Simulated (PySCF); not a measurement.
## Run report: Cm³⁺, atomic calculation

Cm³⁺, configuration 1s2 2s2 2p6 3s2 3p6 3d10 4s2 4p6 4d10 4f14 5s2 5p6 5d10 5f7 6s2 6p6, multiplicity 8. Computed at this level: unrestricted HF, cc-pVDZ-X2C, spin-free X2C-1e, Gaussian nucleus (PySCF).

**Summary**

- outcome: converged
- total energy: −31217.6506 hartree
- ⟨S²⟩: 15.759
- SCF iterations: 1
- hardware: 1 CPU thread, shared host
- CPU time: 1.5 s (integrals apart)

**Remarks**

Radii and densities are those of the two-component orbitals, without the picture-change correction, so the innermost s shells come out slightly too small (about 1 % for 1s near Z = 40, more for heavier atoms).

**Input file**
```python
from pyscf import gto, scf, dft, mp, cc
import basis_set_exchange as bse
mol = gto.M(atom="Cm 0 0 0", charge=3, spin=7, symmetry="D2h",
            basis=gto.basis.parse(bse.get_basis("cc-pVDZ-X2C", elements=["Cm"], fmt="nwchem")),
            nucmod="G")
mf = scf.UHF(mol).sfx2c1e()
mf.irrep_nelec = {'Ag': (12, 12), 'B1g': (3, 3), 'B2g': (3, 3), 'B3g': (3, 3), 'Au': (2, 1), 'B1u': (9, 7), 'B2u': (9, 7), 'B3u': (9, 7)}
mf.kernel()
```

The script is an equivalent of what the driver set up; the driver started from orbitals of its own, so the log can be shorter than this script's would be, and it computed the properties (radii, ⟨L²⟩, response) afterwards. It held the occupations shell by shell, which the script's counts by irreducible representation don't always enforce.

**The program's output (extracts)**
```
damping factor = 0
level_shift factor = 0
DIIS = <class 'pyscf.scf.diis.CDIIS'>
diis_start_cycle = 1
diis_space = 10
diis_damp = 0
SCF conv_tol = 1e-09
SCF conv_tol_grad = None
number electrons alpha = 50  beta = 43
cycle= 1 E= -31217.6506461512  delta_E= -2.69e-10  |g|= 1.86e-05  |ddm|= 7.76e-05
converged SCF energy = -31217.6506461512  <S^2> = 15.759265  2S+1 = 8.0023158
```

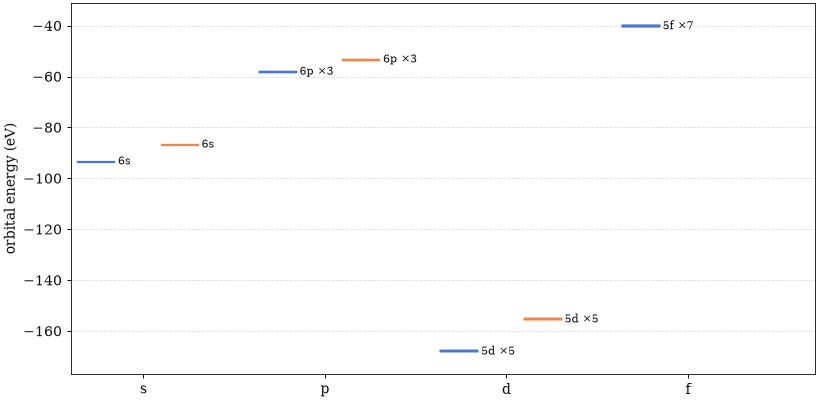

Fig. 1: Orbital energies of the mean field, from the top down to −168.0 eV, by angular momentum, α spin at the left of each column and β at the right; ×n counts the orbitals under one label. The highest filled orbital is 5f α at −40.1 eV, the lowest empty one s α at −18.6 eV.

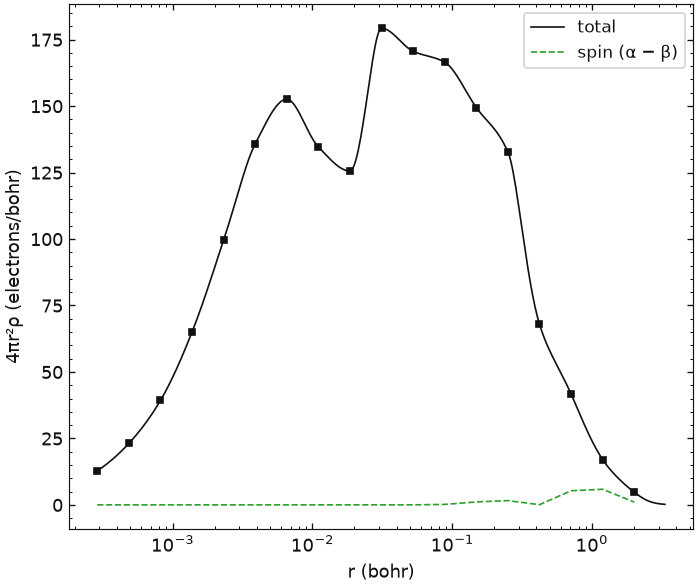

Fig. 2: Spherically averaged radial density 4πr²ρ of the mean field and its spin part; markers are the stored points, which are sparse, and the line is a monotone interpolation between them. The largest stored value is 179 electrons/bohr at r = 0.031 bohr. Root-mean-square radii of the shells: 5s 0.654, 5p 0.733, 5d 0.862, 5f 1.28, 6s 1.45, 6p 1.75 bohr.
